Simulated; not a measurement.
## Geometry relaxation of GeH₂Cl

The run: geometry relaxation of GeH₂Cl, multiplicity 2. Method and program: wB97X-V/def2-SVP, UKS.

Figures and captions count atoms from 1; the log counts them from 0 in places.

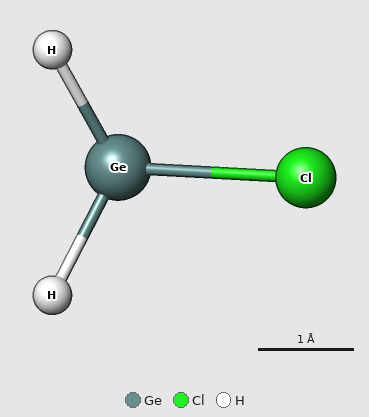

**Figure 1.** The starting structure (ball-and-stick view, seen at a tilt). Sticks mark near contacts. Bond lengths as drawn: Cl–Ge 2.14 Å and Ge–H 1.53 Å.

Key numbers:

- outcome: converged
- total energy: −2537.726041 hartree
- basis functions: 60
- largest force: 0.001 eV/Å
- ⟨S²⟩: 0.752
- SCF solution under orbital rotations: stable
- dipole moment: 1.86 D
- hardware: 1 thread of Intel Xeon (Granite Rapids), 96 GiB of memory available, shared host
- wall time: 19 s
- peak memory: 0.24 GiB

The input:
```yaml
crystal:
  periodic: [false, false, false]
  atoms:
    - symbol: Ge
      position_ang: [0.123700, -0.081200, -0.034500]
    - symbol: Cl
      position_ang: [-1.347100, 1.290100, -0.778900]
    - symbol: H
      position_ang: [0.081000, -1.343800, -0.899000]
    - symbol: H
      position_ang: [1.464600, 0.653000, 0.045400]
basis:
  gaussian: {orbitals: def2-SVP}
magnetization: {spin_polarized: true, initial_magnetization: 1}
hamiltonian: {xc: {name: wB97X-V}}
relax: {}
```

Launched with:
```bash
dft run input.yaml --threads 1 --pin off --max-ram 3480MiB --events-out events.jsonl --progress --plain --runs-dir runs
```

Output:
```
The last accepted step is kept in runs//last_step.txt (removed where the run ends without a failure and the disk answers)
Functional definition: wB97X-V
  name "wB97X-V"
  parameter omega = 0.3/bohr
  parameter cx = 0.167
  parameter cx1 = 0.603
  parameter cx2 = 1.194
  parameter css0 = 0.556
  parameter css1 = -0.257
  parameter cos0 = 1.219
  parameter cos1 = -1.850
  parameter b = 6.0
  parameter c = 0.01
  exchange = spin_sum(e_x_unif_sr(omega)*poly(b97_u_x, 1 - cx, cx1, cx2)) + cx*exact_x_sr(omega) + exact_x_lr(omega)
  correlation = spin_sum(e_c_pw_same_spin*poly(b97_u_same, css0, css1))
      + integral(e_c_pw_opposite_spin*poly(b97_u_opposite, cos0, cos1)) + vv10(b, c)
622 factors; integrals over basis functions are off by at most 2.3e-4 eV
175 factors; integrals over basis functions are off by at most 8.8e-7 eV
mean field evaluation 1: about -69054.3971 eV, gradient 1.2e1 eV
mean field evaluation 2: about -69054.7292 eV, gradient 1.0e1 eV
mean field evaluation 4: about -69055.0119 eV, gradient 4.6e-1 eV
mean field evaluation 8: about -69055.0208 eV, gradient 1.9e-2 eV
mean field evaluation 16: about -69055.0208 eV, gradient 3.7e-5 eV
mean field -69055.02082226 eV, -2537.7252080439 hartree, gradient 3.7e-5 eV, S^2 0.751624; 0 other end points of the search recorded, 0 dependent functions left out
the calculation of the forces begins
reference -69055.02082156 eV, -2537.7252080182 hartree; 26, 25 occupied and 34, 35 virtual orbitals, 622 factors
relax step   1: F+E_penalty+E_count = -69055.02082226 eV  Δ(F+E_penalty+E_count) = +0.000e0 eV  max|allowed force component| = 5.500e-1 eV/Å  Δτ_max = 0.0000 Å  (28 SCF iters, accepted)
these checks for a lower state are left out or cut short: starts, cluster_reference, orbital_swaps, neighbouring_geometries, increment
622 factors; integrals over basis functions are off by at most 2.3e-4 eV
175 factors; integrals over basis functions are off by at most 8.5e-7 eV
mean field -69055.04121951 eV, -2537.7259576288 hartree, gradient 5.9e-5 eV, S^2 0.751869; 0 other end points of the search recorded, 0 dependent functions left out
the calculation of the forces begins
reference -69055.04121876 eV, -2537.7259576014 hartree; 26, 25 occupied and 34, 35 virtual orbitals, 622 factors
relax step   2: F+E_penalty+E_count = -69055.04121951 eV  Δ(F+E_penalty+E_count) = -2.040e-2 eV  max|allowed force component| = 1.038e-1 eV/Å  Δτ_max = 0.0717 Å  (29 SCF iters, accepted)
these checks for a lower state are left out or cut short: starts, cluster_reference, orbital_swaps, neighbouring_geometries, increment
622 factors; integrals over basis functions are off by at most 2.3e-4 eV
175 factors; integrals over basis functions are off by at most 8.6e-7 eV
mean field -69055.04340427 eV, -2537.7260379175 hartree, gradient 2.1e-5 eV, S^2 0.751812; 0 other end points of the search recorded, 0 dependent functions left out
the calculation of the forces begins
reference -69055.04340354 eV, -2537.7260378905 hartree; 26, 25 occupied and 34, 35 virtual orbitals, 622 factors
relax step   3: F+E_penalty+E_count = -69055.04340427 eV  Δ(F+E_penalty+E_count) = -2.185e-3 eV  max|allowed force component| = 2.553e-2 eV/Å  Δτ_max = 0.0187 Å  (31 SCF iters, accepted)
these checks for a lower state are left out or cut short: starts, cluster_reference, orbital_swaps, neighbouring_geometries, increment
622 factors; integrals over basis functions are off by at most 2.3e-4 eV
175 factors; integrals over basis functions are off by at most 8.6e-7 eV
mean field -69055.04347825 eV, -2537.7260406360 hartree, gradient 4.3e-5 eV, S^2 0.751814; 0 other end points of the search recorded, 0 dependent functions left out
the calculation of the forces begins
reference -69055.04347751 eV, -2537.7260406090 hartree; 26, 25 occupied and 34, 35 virtual orbitals, 622 factors
relax step   4: F+E_penalty+E_count = -69055.04347825 eV  Δ(F+E_penalty+E_count) = -7.397e-5 eV  max|allowed force component| = 9.032e-4 eV/Å  Δτ_max = 0.0023 Å  (25 SCF iters, accepted)
622 factors; integrals over basis functions are off by at most 2.3e-4 eV
175 factors; integrals over basis functions are off by at most 8.6e-7 eV
mean field evaluation 32: about -69055.0376 eV, gradient 3.1e-2 eV
```

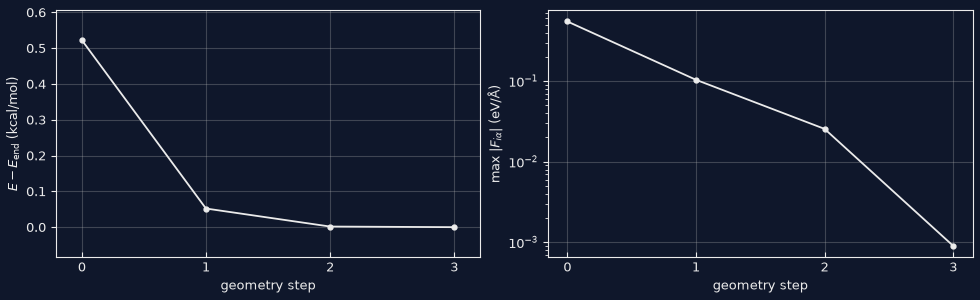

**Figure 2.** Progress of the relaxation, step by step (the first geometry is step 0 here and step 1 in the log).

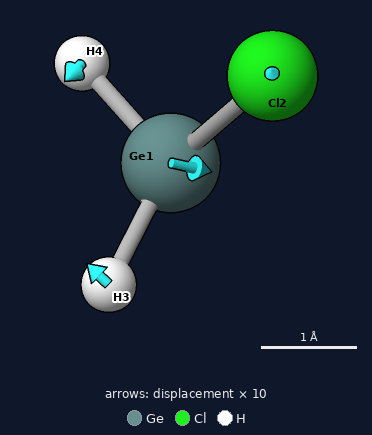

**Figure 3.** The starting structure with the displacements as teal arrows, magnified 10 times (ball-and-stick view, seen at a tilt). The two geometries are laid on each other by the best rigid fit. Over 3 geometry steps the energy falls by 0.52 kcal/mol. The largest force component goes from 0.55 to 0.0009 eV/Å. The atom that moves furthest after the best rigid fit is Ge1 (0.055 Å). By element the largest moves are Ge 0.055 Å, H 0.034 Å, Cl 0.015 Å. Among the contacts that change: Ge1–Cl2 2.144 → 2.163 Å, Ge1–H3 1.531 → 1.544 Å. Among the angles that change: H3–Ge1–H4 116.7° → 111.8°. (Atoms are counted from 1 in the order of the input.)

```
mean field -69055.04347825 eV, -2537.7260406360 hartree, gradient 4.3e-5 eV, S^2 0.751814; 1 other end points of the search recorded, 0 dependent functions left out
the calculation of the forces begins
reference -69055.04347751 eV, -2537.7260406090 hartree; 26, 25 occupied and 34, 35 virtual orbitals, 622 factors
Total energy: -69055.04347751 eV, -2537.7260406090 hartree
Atom 0 at     0.100373    -0.088195     0.014534 Å, force     0.000903    -0.000695     0.000145 eV/Å
Atom 1 at    -1.351434     1.298156    -0.789644 Å, force    -0.000755     0.000694    -0.000361 eV/Å
Atom 2 at     0.107680    -1.325758    -0.909374 Å, force     0.000176     0.000362     0.000278 eV/Å
Atom 3 at     1.465582     0.633898     0.017485 Å, force    -0.000324    -0.000360    -0.000063 eV/Å
Dipole moment:     0.264238    -0.248265     0.137782 e Å
```

Trajectory as extended XYZ (Å, eV, eV/Å), 4 frames, from step=1 to step=4:
```
4
Properties=species:S:1:pos:R:3:forces:R:3 step=1 energy=-69055.02082
Ge    0.1237   -0.0812   -0.0345   -0.1472  -0.1573   0.5500
Cl   -1.3471    1.2901   -0.7789   -0.1612   0.1910  -0.1678
H     0.0810   -1.3438   -0.8990    0.1209  -0.0650  -0.2140
H     1.4646    0.6530    0.0454    0.1875   0.0313  -0.1682
4
Properties=species:S:1:pos:R:3:forces:R:3 step=2 energy=-69055.04122
Ge    0.0949   -0.0919    0.0303    0.0342   0.0255  -0.1038
Cl   -1.3447    1.2947   -0.7923   -0.0443   0.0218   0.0189
H     0.1131   -1.3135   -0.9118   -0.0286  -0.0723   0.0195
H     1.4589    0.6287    0.0068    0.0387   0.0250   0.0655
4
Properties=species:S:1:pos:R:3:forces:R:3 step=3 energy=-69055.04340
Ge    0.1004   -0.0875    0.0130    0.0103  -0.0060  -0.0026
Cl   -1.3532    1.2993   -0.7894    0.0128  -0.0092   0.0007
H     0.1076   -1.3280   -0.9094    0.0009   0.0255   0.0095
H     1.4674    0.6344    0.0188   -0.0240  -0.0104  -0.0075
4
Properties=species:S:1:pos:R:3:forces:R:3 step=4 energy=-69055.04348
Ge    0.1004   -0.0882    0.0145    0.0009  -0.0007   0.0001
Cl   -1.3514    1.2982   -0.7896   -0.0008   0.0007  -0.0004
H     0.1077   -1.3258   -0.9094    0.0002   0.0004   0.0003
H     1.4656    0.6339    0.0175   -0.0003  -0.0004  -0.0001
```

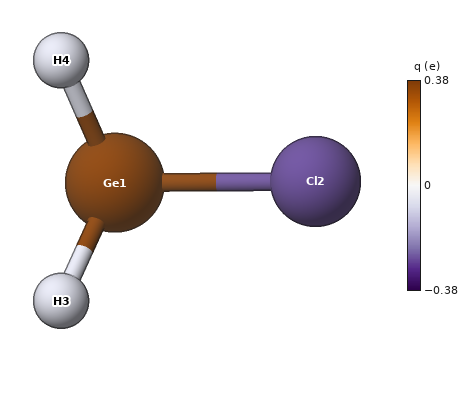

**Figure 4.** Mulliken charges, as the colour of each atom (ball-and-stick view, seen on its broad side; atoms are numbered from 1 in the order of the input). By element: Ge +0.37, Cl −0.26 and H −0.05 e.
